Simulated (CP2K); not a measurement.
# 2-hydroxypyridine: bond lengths and angles

2-hydroxypyridine (C₅H₅NO), its geometry optimised with PBE in CP2K. Hydrogen atoms carry no label.

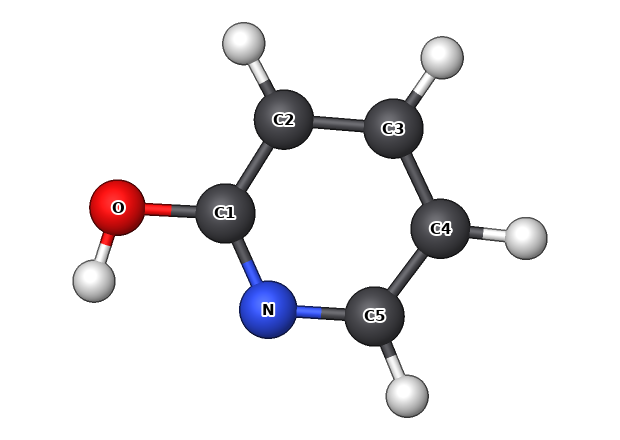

All atoms other than hydrogen lie in one plane, to within 0.01 Å. Among the bonds without hydrogen the shortest is a C–N bond with 1.335 Å, the longest a C–C bond with 1.404 Å.

| bond | length (Å) |
| --- | --- |
| O–C1 | 1.367 |
| C1–C2 | 1.404 |
| C1–N | 1.335 |
| C2–C3 | 1.391 |
| C3–C4 | 1.402 |
| C4–C5 | 1.393 |
| C5–N | 1.347 |

```
   angle  degrees
 O–C1–C2    118.9
  O–C1–N    117.0
 C2–C1–N    124.1
C1–C2–C3    117.3
C2–C3–C4    119.7
C3–C4–C5    118.0
 C4–C5–N    123.3
 C1–N–C5    117.5
```

Run time: 4.1 min on 2 threads of Arm Neoverse V1, shared host (CP2K, relaxation, PBE, C5H5NO, 12 atoms, basis TZV2P-MOLOPT).
